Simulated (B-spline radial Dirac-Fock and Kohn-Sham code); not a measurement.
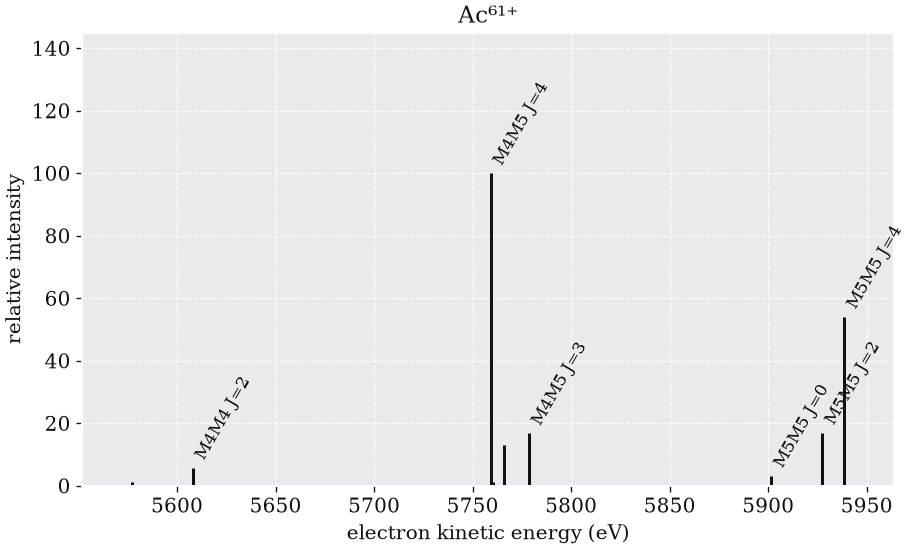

The Auger multiplet of an L3 hole with both final holes in M45, lines labelled by the leading pair of holes and J, as sticks. Kinetic energies count from the vacuum level; very weak lines are left out. Lines are named by their largest jj component, which in light atoms can differ from the customary names. It refers to the ion Ac⁶¹⁺. The calculation used Dirac–Fock ΔSCF energies in intermediate coupling of the two holes, Coulomb rates, valence shells as spectators (a B-spline radial atomic code).

Which of the lines shown has the highest kinetic energy, and why?

L3-M5M5 J=4 at 5.939 keV: its two-hole final state is the least tightly bound of those shown, so the most energy is left to the electron.

Which line is strongest?

L3-M4M5 J=4 at 5.759 keV, 47 % of the multiplet.

How wide is the L3 level from this decay?

1.52 eV from this multiplet.
